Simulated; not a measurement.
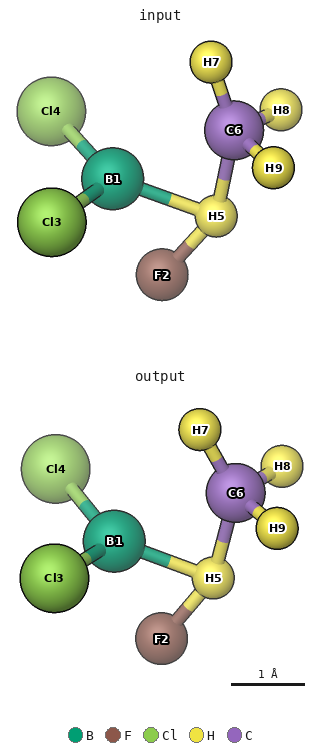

The structure of CH4BCl2F before (top) and after (bottom) a constrained relaxation, at one scale.

A ball-and-stick model, seen from a free direction.

The reaction that was planned forms B1–C6, F2–H5 and breaks B1–F2, H5–C6 (atoms numbered from 1 in input order).

Computed with RKS PBE0-D4/def2-SVP. Settings: held fixed: the distance between atoms 1 (B) and 6 (C), the distance between atoms 2 (F) and 5 (H), the distance between atoms 1 (B) and 2 (F), the distance between atoms 5 (H) and 6 (C), counting from 1; force threshold 0.08 eV/Å; at most 120 steps.

> What changed between the two?

H7 moves most after the best rigid fit: 0.18 Å. Largest moves by element: H 0.18 Å, Cl 0.09 Å, F 0.04 Å, C 0.03 Å, B 0.03 Å. Some distances before and after: B1–H5 1.554 → 1.491 Å, C6–H7 1.089 → 1.099 Å, B1–Cl3 1.758 → 1.763 Å. Bond angles that change, for instance: H5–C6–H7 152.2° → 140.2°, H5–C6–H8 87.2° → 92.9°, H5–C6–H9 92.4° → 95.3°. The optimiser took 5 steps. The run took about 18 core-seconds on a shared host.
